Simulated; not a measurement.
## Mn: single-point calculation

System: Mn (P6₃/mmc, 2 atoms in the cell).
Method: DFT, PBE, plane waves, PAW.

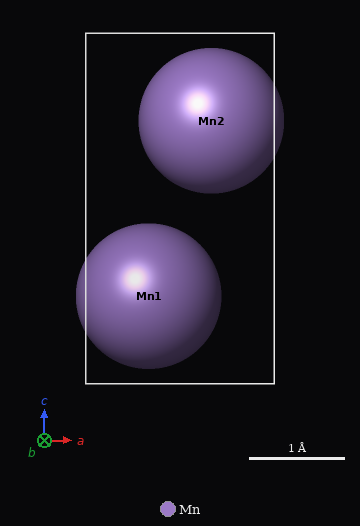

Fig. 1: The input geometry (spheres-only view of the cell of the calculation, along the b axis; atoms are numbered from 1 in the order of the input).

The input:
```yaml
crystal:
  lattice:
    - [2.2868463892, 0.0, 0.0]
    - [-1.1434231946, 1.9804670676, 0.0]
    - [0.0, 0.0, 3.6923622505]
  atoms:
    - { symbol: Mn, position: [0.3333333333, 0.6666666667, 0.25], spin: 3.0 }
    - { symbol: Mn, position: [0.6666666667, 0.3333333333, 0.75], spin: 3.0 }
magnetization:
  spin_polarized: true
kpoints:
  mp-grid: { grid: [17, 17, 9] }
scf:
  occupations: { method: fermi_dirac, width: 0.1 }
  max_iter: 75
hamiltonian:
  xc: pbe
  pseudopotentials: { kind: paw }
output:
  forces: true
  stress: true
  eigenvalues: true
  populations: true
```

Command:
```bash
dft run input.yaml --threads 1 --pin off --max-ram 3072MiB --backend cpu --events-out ev --progress --plain --runs-dir out
```

The program's output:
```
Error: YAML parse error: error: line 12 column 3: unknown field `mp-grid`, expected one of mp_grid, list, band_path, initial_grid, further_shifts
  --> <input>:12:3
   |
10 |   spin_polarized: true
11 | kpoints:
12 |   mp-grid: { grid: [17, 17, 9] }
   |   ^ unknown field `mp-grid`, expected one of mp_grid, list, band_path, initial_grid, further_shifts
13 | scf:
14 |   occupations: { method: fermi_dirac, width: 0.1 }
   |
```

Outcome:

```tsv
quantity	value
outcome	refused by the program
space group (tolerance 0.01 Å)	P6₃/mmc (194)
hardware	1 thread of Arm Neoverse V2, 24 GiB of memory available, shared host
```

Diagnosis:

This input holds a deliberate fault: a misspelt key (`kpoints.mp_grid`). The program refused the input: “YAML parse error: error: line 12 column 3: unknown field `mp-grid`, expected one of mp_grid, list, band_path, initial_grid, further_shifts --> <input>:12:3 | 10 | spin_polarized: true 11 | kpoints: 12 | mp-grid: { grid: [17, 17, 9] } | ^ unknown field `mp-grid`, expected one of mp_grid, list, band_path, initial_grid, …”

Cost: the run behind this (2 atoms in its input) lasted 0.02 s of wall time on one thread of Arm Neoverse V2. The machine was shared with other jobs. The program was a development build.
